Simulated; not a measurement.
Molecular dynamics of Si$_{2}$H$_{7}$Cl (part 1 of 5)

System: Si$_{2}$H$_{7}$Cl.
Method: RKS PBE0/def2-SVPD.

It belongs to a series of runs on one base structure; here: dynamics from the highest image of the converged band. Figures and captions count atoms from 1; the log counts them from 0 in places.

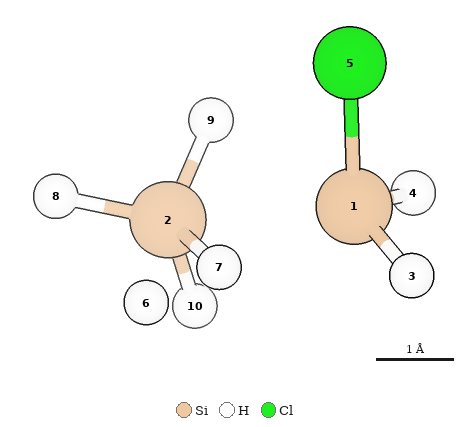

Fig. 1: The input geometry (ball-and-stick view, seen at a tilt; atoms are numbered from 1 in the order of the input). Bond lengths as drawn: Cl–Si 2.10 Å and H–Si 1.49 to 1.64 Å.

### Results in brief

```csv
quantity,value
outcome,finished
mean temperature over the second half,2276 K
trajectory,"200 steps, 100 fs"
ensemble,nve
temperature in the input,100.0 K
time step,0.5 fs
potential energy (last step),−28371.7502 eV
mean-field energy (last step),−28371.7502 eV
largest force (length of the vector) (last step),1.990 eV/Å
hardware,"4 threads of Arm Neoverse N1, 16 GiB of memory available, shared host"
wall time,9.1 min (CPU time 34 min)
peak memory,0.32 GiB
```

### Notes

So short a trajectory is not equilibrated.

### Input file
```yaml
crystal:
  periodic: [false, false, false]
  atoms:
    - { symbol: Si, position_ang: [-0.758437, 1.193599, 0.177201] }
    - { symbol: Si, position_ang: [0.499578, -1.183411, -0.057729] }
    - { symbol: H, position_ang: [-1.064537, 2.279389, -0.810755] }
    - { symbol: H, position_ang: [-2.036066, 0.659707, 0.741747] }
    - { symbol: Cl, position_ang: [0.271847, 2.116011, 1.758472] }
    - { symbol: H, position_ang: [1.200143, -0.409903, -1.448417] }
    - { symbol: H, position_ang: [0.574407, 0.233381, -0.883368] }
    - { symbol: H, position_ang: [1.795911, -1.94342, 0.017312] }
    - { symbol: H, position_ang: [0.07391, -1.131703, 1.397819] }
    - { symbol: H, position_ang: [-0.556657, -1.81365, -0.892281] }
basis:
  gaussian: { orbitals: def2-SVPD }
hamiltonian:
  xc: pbe0
md:
  timestep: 0.5
  n_steps: 200
  ensemble: nve
  temperature: 100.0
  initial_velocities: maxwell_boltzmann
  seed: 8353
```

Run as:
```bash
dft run input.yaml --threads 4 --pin off --max-ram 5120MiB --backend cpu --events-out ev --progress --plain --runs-dir out
```

### What the program printed
```
Engine: dft, aarch64-unknown-linux-gnu
Functional definition: PBE0
  parameter a = 0.25
  parameter kappa = 0.804
  parameter beta = 0.06672455060314922
  exchange = (1 - a)*pbe_x(kappa = kappa, mu = beta*pi^2/3) + a*exact_x
  correlation = pbe_c(beta = beta)
1317 factors; integrals over basis functions are off by at most 4.6e-4 eV
mean field evaluation 1: about -28369.2258 eV, gradient 1.2e1 eV
mean field evaluation 2: about -28369.4401 eV, gradient 8.8e0 eV
mean field evaluation 4: about -28369.6425 eV, gradient 4.8e-1 eV
mean field evaluation 8: about -28369.6437 eV, gradient 4.3e-3 eV
mean field -28369.64374906 eV, -1042.5651781427 hartree, gradient 4.1e-5 eV, S^2 0.000000; 0 other end points of the search recorded, 0 dependent functions left out
the calculation of the forces begins
reference -28369.64378979 eV, -1042.5651796396 hartree; 26, 26 occupied and 105, 105 virtual orbitals, 1317 factors
md step     0: t =     0.00 fs  T =   100.0 K  F+E_penalty+E_count = -28369.64374906 eV  E_kin = 0.103408 eV  conserved = -28369.54034106 eV  (23 SCF iters)
these checks for a lower state are left out or cut short: starts, cluster_reference, orbital_swaps, neighbouring_geometries, increment
1317 factors; integrals over basis functions are off by at most 4.6e-4 eV
mean field evaluation 16: about -28369.6425 eV, gradient 1.6e-2 eV
mean field -28369.64247236 eV, -1042.5651312249 hartree, gradient 2.0e-5 eV, S^2 0.000000; 0 other end points of the search recorded, 0 dependent functions left out
the calculation of the forces begins
reference -28369.64251312 eV, -1042.5651327227 hartree; 26, 26 occupied and 105, 105 virtual orbitals, 1317 factors
md step     1: t =     0.50 fs  T =    98.8 K  F+E_penalty+E_count = -28369.64247236 eV  E_kin = 0.102148 eV  conserved = -28369.54032420 eV  (25 SCF iters)
[... from here on the SCF iterations and repeated set-up lines of each step are left out, up to the last step ...]
md step     2: t =     1.00 fs  T =    95.5 K  F+E_penalty+E_count = -28369.63905379 eV  E_kin = 0.098769 eV  conserved = -28369.54028488 eV  (25 SCF iters)
md step     3: t =     1.50 fs  T =    90.8 K  F+E_penalty+E_count = -28369.63410081 eV  E_kin = 0.093872 eV  conserved = -28369.54022855 eV  (25 SCF iters)
md step     4: t =     2.00 fs  T =    85.4 K  F+E_penalty+E_count = -28369.62849533 eV  E_kin = 0.088334 eV  conserved = -28369.54016085 eV  (25 SCF iters)
md step     5: t =     2.50 fs  T =    80.5 K  F+E_penalty+E_count = -28369.62330387 eV  E_kin = 0.083217 eV  conserved = -28369.54008695 eV  (25 SCF iters)
md step     6: t =     3.00 fs  T =    77.0 K  F+E_penalty+E_count = -28369.61968812 eV  E_kin = 0.079675 eV  conserved = -28369.54001314 eV  (25 SCF iters)
md step     7: t =     3.50 fs  T =    76.3 K  F+E_penalty+E_count = -28369.61882083 eV  E_kin = 0.078878 eV  conserved = -28369.53994269 eV  (25 SCF iters)
md step     8: t =     4.00 fs  T =    79.2 K  F+E_penalty+E_count = -28369.62182710 eV  E_kin = 0.081949 eV  conserved = -28369.53987830 eV  (26 SCF iters)
md step     9: t =     4.50 fs  T =    87.0 K  F+E_penalty+E_count = -28369.62974401 eV  E_kin = 0.089922 eV  conserved = -28369.53982179 eV  (25 SCF iters)
md step    10: t =     5.00 fs  T =   100.3 K  F+E_penalty+E_count = -28369.64349800 eV  E_kin = 0.103722 eV  conserved = -28369.53977575 eV  (25 SCF iters)
md step    11: t =     5.50 fs  T =   120.0 K  F+E_penalty+E_count = -28369.66388139 eV  E_kin = 0.124138 eV  conserved = -28369.53974345 eV  (25 SCF iters)
md step    12: t =     6.00 fs  T =   146.8 K  F+E_penalty+E_count = -28369.69150960 eV  E_kin = 0.151775 eV  conserved = -28369.53973413 eV  (25 SCF iters)
md step    13: t =     6.50 fs  T =   180.8 K  F+E_penalty+E_count = -28369.72671486 eV  E_kin = 0.186951 eV  conserved = -28369.53976363 eV  (24 SCF iters)
md step    14: t =     7.00 fs  T =   221.9 K  F+E_penalty+E_count = -28369.76935223 eV  E_kin = 0.229498 eV  conserved = -28369.53985456 eV  (23 SCF iters)
md step    15: t =     7.50 fs  T =   269.3 K  F+E_penalty+E_count = -28369.81852456 eV  E_kin = 0.278496 eV  conserved = -28369.54002869 eV  (23 SCF iters)
md step    16: t =     8.00 fs  T =   321.1 K  F+E_penalty+E_count = -28369.87234931 eV  E_kin = 0.332066 eV  conserved = -28369.54028359 eV  (23 SCF iters)
md step    17: t =     8.50 fs  T =   374.8 K  F+E_penalty+E_count = -28369.92810734 eV  E_kin = 0.387553 eV  conserved = -28369.54055451 eV  (23 SCF iters)
md step    18: t =     9.00 fs  T =   428.0 K  F+E_penalty+E_count = -28369.98331135 eV  E_kin = 0.442630 eV  conserved = -28369.54068105 eV  (23 SCF iters)
md step    19: t =     9.50 fs  T =   481.2 K  F+E_penalty+E_count = -28370.03801984 eV  E_kin = 0.497554 eV  conserved = -28369.54046559 eV  (23 SCF iters)
md step    20: t =    10.00 fs  T =   539.1 K  F+E_penalty+E_count = -28370.09738285 eV  E_kin = 0.557497 eV  conserved = -28369.53988600 eV  (23 SCF iters)
md step    21: t =    10.50 fs  T =   611.2 K  F+E_penalty+E_count = -28370.17134946 eV  E_kin = 0.632034 eV  conserved = -28369.53931531 eV  (23 SCF iters)
md step    22: t =    11.00 fs  T =   705.5 K  F+E_penalty+E_count = -28370.26884414 eV  E_kin = 0.729518 eV  conserved = -28369.53932576 eV  (23 SCF iters)
md step    23: t =    11.50 fs  T =   821.6 K  F+E_penalty+E_count = -28370.38965423 eV  E_kin = 0.849593 eV  conserved = -28369.54006076 eV  (22 SCF iters)
md step    24: t =    12.00 fs  T =   949.2 K  F+E_penalty+E_count = -28370.52261000 eV  E_kin = 0.981594 eV  conserved = -28369.54101631 eV  (22 SCF iters)
md step    25: t =    12.50 fs  T =  1074.7 K  F+E_penalty+E_count = -28370.65289264 eV  E_kin = 1.111302 eV  conserved = -28369.54159024 eV  (22 SCF iters)
md step    26: t =    13.00 fs  T =  1188.9 K  F+E_penalty+E_count = -28370.77101956 eV  E_kin = 1.229425 eV  conserved = -28369.54159455 eV  (22 SCF iters)
md step    27: t =    13.50 fs  T =  1290.9 K  F+E_penalty+E_count = -28370.87611195 eV  E_kin = 1.334900 eV  conserved = -28369.54121240 eV  (22 SCF iters)
md step    28: t =    14.00 fs  T =  1385.6 K  F+E_penalty+E_count = -28370.97350334 eV  E_kin = 1.432777 eV  conserved = -28369.54072601 eV  (22 SCF iters)
md step    29: t =    14.50 fs  T =  1479.7 K  F+E_penalty+E_count = -28371.07046519 eV  E_kin = 1.530107 eV  conserved = -28369.54035839 eV  (22 SCF iters)
md step    30: t =    15.00 fs  T =  1578.5 K  F+E_penalty+E_count = -28371.17259321 eV  E_kin = 1.632341 eV  conserved = -28369.54025267 eV  (22 SCF iters)
md step    31: t =    15.50 fs  T =  1683.6 K  F+E_penalty+E_count = -28371.28142003 eV  E_kin = 1.740930 eV  conserved = -28369.54049021 eV  (22 SCF iters)
md step    32: t =    16.00 fs  T =  1791.0 K  F+E_penalty+E_count = -28371.39314324 eV  E_kin = 1.852069 eV  conserved = -28369.54107423 eV  (23 SCF iters)
md step    33: t =    16.50 fs  T =  1892.5 K  F+E_penalty+E_count = -28371.49880728 eV  E_kin = 1.956961 eV  conserved = -28369.54184624 eV  (23 SCF iters)
md step    34: t =    17.00 fs  T =  1977.3 K  F+E_penalty+E_count = -28371.58711622 eV  E_kin = 2.044718 eV  conserved = -28369.54239788 eV  (23 SCF iters)
md step    35: t =    17.50 fs  T =  2039.3 K  F+E_penalty+E_count = -28371.65092332 eV  E_kin = 2.108758 eV  conserved = -28369.54216532 eV  (23 SCF iters)
md step    36: t =    18.00 fs  T =  2083.3 K  F+E_penalty+E_count = -28371.69531020 eV  E_kin = 2.154332 eV  conserved = -28369.54097869 eV  (22 SCF iters)
md step    37: t =    18.50 fs  T =  2126.8 K  F+E_penalty+E_count = -28371.73896345 eV  E_kin = 2.199266 eV  conserved = -28369.53969747 eV  (22 SCF iters)
md step    38: t =    19.00 fs  T =  2186.7 K  F+E_penalty+E_count = -28371.80088361 eV  E_kin = 2.261257 eV  conserved = -28369.53962616 eV  (22 SCF iters)
md step    39: t =    19.50 fs  T =  2264.0 K  F+E_penalty+E_count = -28371.88197392 eV  E_kin = 2.341149 eV  conserved = -28369.54082476 eV  (23 SCF iters)
md step    40: t =    20.00 fs  T =  2342.4 K  F+E_penalty+E_count = -28371.96425367 eV  E_kin = 2.422232 eV  conserved = -28369.54202197 eV  (22 SCF iters)
md step    41: t =    20.50 fs  T =  2404.6 K  F+E_penalty+E_count = -28372.02881778 eV  E_kin = 2.486533 eV  conserved = -28369.54228467 eV  (22 SCF iters)
md step    42: t =    21.00 fs  T =  2445.1 K  F+E_penalty+E_count = -28372.07015286 eV  E_kin = 2.528436 eV  conserved = -28369.54171701 eV  (22 SCF iters)
md step    43: t =    21.50 fs  T =  2470.6 K  F+E_penalty+E_count = -28372.09572312 eV  E_kin = 2.554847 eV  conserved = -28369.54087591 eV  (22 SCF iters)
md step    44: t =    22.00 fs  T =  2492.8 K  F+E_penalty+E_count = -28372.11795859 eV  E_kin = 2.577750 eV  conserved = -28369.54020854 eV  (22 SCF iters)
md step    45: t =    22.50 fs  T =  2521.3 K  F+E_penalty+E_count = -28372.14710748 eV  E_kin = 2.607176 eV  conserved = -28369.53993102 eV  (22 SCF iters)
md step    46: t =    23.00 fs  T =  2560.1 K  F+E_penalty+E_count = -28372.18744278 eV  E_kin = 2.647337 eV  conserved = -28369.54010579 eV  (22 SCF iters)
md step    47: t =    23.50 fs  T =  2606.6 K  F+E_penalty+E_count = -28372.23608633 eV  E_kin = 2.695393 eV  conserved = -28369.54069312 eV  (22 SCF iters)
md step    48: t =    24.00 fs  T =  2651.9 K  F+E_penalty+E_count = -28372.28375374 eV  E_kin = 2.742235 eV  conserved = -28369.54151829 eV  (22 SCF iters)
md step    49: t =    24.50 fs  T =  2684.2 K  F+E_penalty+E_count = -28372.31786164 eV  E_kin = 2.775671 eV  conserved = -28369.54219052 eV  (22 SCF iters)
md step    50: t =    25.00 fs  T =  2694.9 K  F+E_penalty+E_count = -28372.32892371 eV  E_kin = 2.786780 eV  conserved = -28369.54214398 eV  (22 SCF iters)
md step    51: t =    25.50 fs  T =  2686.3 K  F+E_penalty+E_count = -28372.31895600 eV  E_kin = 2.777870 eV  conserved = -28369.54108609 eV  (22 SCF iters)
md step    52: t =    26.00 fs  T =  2674.0 K  F+E_penalty+E_count = -28372.30482512 eV  E_kin = 2.765137 eV  conserved = -28369.53968782 eV  (22 SCF iters)
md step    53: t =    26.50 fs  T =  2676.9 K  F+E_penalty+E_count = -28372.30746609 eV  E_kin = 2.768156 eV  conserved = -28369.53931010 eV  (22 SCF iters)
md step    54: t =    27.00 fs  T =  2700.0 K  F+E_penalty+E_count = -28372.33241364 eV  E_kin = 2.792065 eV  conserved = -28369.54034824 eV  (22 SCF iters)
md step    55: t =    27.50 fs  T =  2729.6 K  F+E_penalty+E_count = -28372.36431366 eV  E_kin = 2.822641 eV  conserved = -28369.54167261 eV  (23 SCF iters)
md step    56: t =    28.00 fs  T =  2747.0 K  F+E_penalty+E_count = -28372.38275078 eV  E_kin = 2.840588 eV  conserved = -28369.54216313 eV  (23 SCF iters)
md step    57: t =    28.50 fs  T =  2743.8 K  F+E_penalty+E_count = -28372.37899835 eV  E_kin = 2.837261 eV  conserved = -28369.54173777 eV  (23 SCF iters)
md step    58: t =    29.00 fs  T =  2724.6 K  F+E_penalty+E_count = -28372.35840071 eV  E_kin = 2.817483 eV  conserved = -28369.54091812 eV  (23 SCF iters)
md step    59: t =    29.50 fs  T =  2700.9 K  F+E_penalty+E_count = -28372.33310096 eV  E_kin = 2.792910 eV  conserved = -28369.54019066 eV  (23 SCF iters)
md step    60: t =    30.00 fs  T =  2683.1 K  F+E_penalty+E_count = -28372.31438255 eV  E_kin = 2.774567 eV  conserved = -28369.53981564 eV  (23 SCF iters)
md step    61: t =    30.50 fs  T =  2677.1 K  F+E_penalty+E_count = -28372.30820955 eV  E_kin = 2.768327 eV  conserved = -28369.53988226 eV  (22 SCF iters)
md step    62: t =    31.00 fs  T =  2681.8 K  F+E_penalty+E_count = -28372.31356869 eV  E_kin = 2.773193 eV  conserved = -28369.54037553 eV  (22 SCF iters)
md step    63: t =    31.50 fs  T =  2689.9 K  F+E_penalty+E_count = -28372.32275767 eV  E_kin = 2.781599 eV  conserved = -28369.54115896 eV  (23 SCF iters)
md step    64: t =    32.00 fs  T =  2690.3 K  F+E_penalty+E_count = -28372.32384508 eV  E_kin = 2.781947 eV  conserved = -28369.54189798 eV  (23 SCF iters)
md step    65: t =    32.50 fs  T =  2673.1 K  F+E_penalty+E_count = -28372.30624642 eV  E_kin = 2.764192 eV  conserved = -28369.54205449 eV  (23 SCF iters)
md step    66: t =    33.00 fs  T =  2637.8 K  F+E_penalty+E_count = -28372.26893299 eV  E_kin = 2.727716 eV  conserved = -28369.54121659 eV  (29 SCF iters)
md step    67: t =    33.50 fs  T =  2597.4 K  F+E_penalty+E_count = -28372.22573581 eV  E_kin = 2.685935 eV  conserved = -28369.53980124 eV  (29 SCF iters)
md step    68: t =    34.00 fs  T =  2571.3 K  F+E_penalty+E_count = -28372.19809762 eV  E_kin = 2.658974 eV  conserved = -28369.53912408 eV  (29 SCF iters)
md step    69: t =    34.50 fs  T =  2568.5 K  F+E_penalty+E_count = -28372.19597337 eV  E_kin = 2.656046 eV  conserved = -28369.53992701 eV  (29 SCF iters)
md step    70: t =    35.00 fs  T =  2578.3 K  F+E_penalty+E_count = -28372.20754052 eV  E_kin = 2.666211 eV  conserved = -28369.54132939 eV  (29 SCF iters)
md step    71: t =    35.50 fs  T =  2581.4 K  F+E_penalty+E_count = -28372.21145541 eV  E_kin = 2.669394 eV  conserved = -28369.54206153 eV  (24 SCF iters)
md step    72: t =    36.00 fs  T =  2566.2 K  F+E_penalty+E_count = -28372.19542945 eV  E_kin = 2.653613 eV  conserved = -28369.54181598 eV  (29 SCF iters)
md step    73: t =    36.50 fs  T =  2534.5 K  F+E_penalty+E_count = -28372.16190219 eV  E_kin = 2.620853 eV  conserved = -28369.54104875 eV  (29 SCF iters)
md step    74: t =    37.00 fs  T =  2496.6 K  F+E_penalty+E_count = -28372.12197787 eV  E_kin = 2.581690 eV  conserved = -28369.54028830 eV  (29 SCF iters)
md step    75: t =    37.50 fs  T =  2463.5 K  F+E_penalty+E_count = -28372.08730287 eV  E_kin = 2.547458 eV  conserved = -28369.53984518 eV  (28 SCF iters)
md step    76: t =    38.00 fs  T =  2441.8 K  F+E_penalty+E_count = -28372.06485991 eV  E_kin = 2.525027 eV  conserved = -28369.53983306 eV  (23 SCF iters)
md step    77: t =    38.50 fs  T =  2431.7 K  F+E_penalty+E_count = -28372.05484087 eV  E_kin = 2.514584 eV  conserved = -28369.54025670 eV  (23 SCF iters)
md step    78: t =    39.00 fs  T =  2426.9 K  F+E_penalty+E_count = -28372.05057668 eV  E_kin = 2.509569 eV  conserved = -28369.54100763 eV  (24 SCF iters)
md step    79: t =    39.50 fs  T =  2416.3 K  F+E_penalty+E_count = -28372.04049746 eV  E_kin = 2.498695 eV  conserved = -28369.54180289 eV  (24 SCF iters)
md step    80: t =    40.00 fs  T =  2389.4 K  F+E_penalty+E_count = -28372.01297448 eV  E_kin = 2.470842 eV  conserved = -28369.54213201 eV  (24 SCF iters)
md step    81: t =    40.50 fs  T =  2342.9 K  F+E_penalty+E_count = -28371.96424620 eV  E_kin = 2.422747 eV  conserved = -28369.54149927 eV  (24 SCF iters)
md step    82: t =    41.00 fs  T =  2287.1 K  F+E_penalty+E_count = -28371.90518267 eV  E_kin = 2.365088 eV  conserved = -28369.54009498 eV  (24 SCF iters)
md step    83: t =    41.50 fs  T =  2241.8 K  F+E_penalty+E_count = -28371.85730159 eV  E_kin = 2.318176 eV  conserved = -28369.53912532 eV  (23 SCF iters)
md step    84: t =    42.00 fs  T =  2219.7 K  F+E_penalty+E_count = -28371.83494261 eV  E_kin = 2.295330 eV  conserved = -28369.53961271 eV  (23 SCF iters)
md step    85: t =    42.50 fs  T =  2214.5 K  F+E_penalty+E_count = -28371.83098310 eV  E_kin = 2.289992 eV  conserved = -28369.54099143 eV  (23 SCF iters)
md step    86: t =    43.00 fs  T =  2207.5 K  F+E_penalty+E_count = -28371.82466276 eV  E_kin = 2.282745 eV  conserved = -28369.54191752 eV  (23 SCF iters)
md step    87: t =    43.50 fs  T =  2184.7 K  F+E_penalty+E_count = -28371.80094880 eV  E_kin = 2.259106 eV  conserved = -28369.54184321 eV  (23 SCF iters)
md step    88: t =    44.00 fs  T =  2145.4 K  F+E_penalty+E_count = -28371.75961895 eV  E_kin = 2.218499 eV  conserved = -28369.54112024 eV  (23 SCF iters)
md step    89: t =    44.50 fs  T =  2099.1 K  F+E_penalty+E_count = -28371.71094257 eV  E_kin = 2.170641 eV  conserved = -28369.54030178 eV  (24 SCF iters)
md step    90: t =    45.00 fs  T =  2057.5 K  F+E_penalty+E_count = -28371.66736912 eV  E_kin = 2.127621 eV  conserved = -28369.53974817 eV  (24 SCF iters)
md step    91: t =    45.50 fs  T =  2028.8 K  F+E_penalty+E_count = -28371.63757782 eV  E_kin = 2.097967 eV  conserved = -28369.53961074 eV  (24 SCF iters)
md step    92: t =    46.00 fs  T =  2015.2 K  F+E_penalty+E_count = -28371.62374393 eV  E_kin = 2.083827 eV  conserved = -28369.53991672 eV  (24 SCF iters)
md step    93: t =    46.50 fs  T =  2011.9 K  F+E_penalty+E_count = -28371.62103095 eV  E_kin = 2.080441 eV  conserved = -28369.54059039 eV  (23 SCF iters)
md step    94: t =    47.00 fs  T =  2009.1 K  F+E_penalty+E_count = -28371.61899857 eV  E_kin = 2.077603 eV  conserved = -28369.54139572 eV  (23 SCF iters)
md step    95: t =    47.50 fs  T =  1995.8 K  F+E_penalty+E_count = -28371.60571112 eV  E_kin = 2.063847 eV  conserved = -28369.54186431 eV  (23 SCF iters)
md step    96: t =    48.00 fs  T =  1966.7 K  F+E_penalty+E_count = -28371.57514924 eV  E_kin = 2.033696 eV  conserved = -28369.54145354 eV  (23 SCF iters)
md step    97: t =    48.50 fs  T =  1929.0 K  F+E_penalty+E_count = -28371.53490621 eV  E_kin = 1.994759 eV  conserved = -28369.54014713 eV  (23 SCF iters)
md step    98: t =    49.00 fs  T =  1901.5 K  F+E_penalty+E_count = -28371.50527186 eV  E_kin = 1.966296 eV  conserved = -28369.53897613 eV  (23 SCF iters)
md step    99: t =    49.50 fs  T =  1899.7 K  F+E_penalty+E_count = -28371.50362433 eV  E_kin = 1.964464 eV  conserved = -28369.53916005 eV  (23 SCF iters)
md step   100: t =    50.00 fs  T =  1921.3 K  F+E_penalty+E_count = -28371.52727180 eV  E_kin = 1.986787 eV  conserved = -28369.54048518 eV  (23 SCF iters)
md step   101: t =    50.50 fs  T =  1948.4 K  F+E_penalty+E_count = -28371.55640964 eV  E_kin = 2.014797 eV  conserved = -28369.54161252 eV  (23 SCF iters)
md step   102: t =    51.00 fs  T =  1964.5 K  F+E_penalty+E_count = -28371.57316824 eV  E_kin = 2.031408 eV  conserved = -28369.54176057 eV  (23 SCF iters)
md step   103: t =    51.50 fs  T =  1965.8 K  F+E_penalty+E_count = -28371.57390089 eV  E_kin = 2.032751 eV  conserved = -28369.54114946 eV  (23 SCF iters)
md step   104: t =    52.00 fs  T =  1959.9 K  F+E_penalty+E_count = -28371.56698877 eV  E_kin = 2.026647 eV  conserved = -28369.54034210 eV  (23 SCF iters)
md step   105: t =    52.50 fs  T =  1958.1 K  F+E_penalty+E_count = -28371.56457861 eV  E_kin = 2.024828 eV  conserved = -28369.53975073 eV  (23 SCF iters)
md step   106: t =    53.00 fs  T =  1969.2 K  F+E_penalty+E_count = -28371.57590830 eV  E_kin = 2.036345 eV  conserved = -28369.53956313 eV  (23 SCF iters)
md step   107: t =    53.50 fs  T =  1996.1 K  F+E_penalty+E_count = -28371.60397452 eV  E_kin = 2.064150 eV  conserved = -28369.53982476 eV  (24 SCF iters)
md step   108: t =    54.00 fs  T =  2034.8 K  F+E_penalty+E_count = -28371.64465910 eV  E_kin = 2.104178 eV  conserved = -28369.54048101 eV  (23 SCF iters)
```
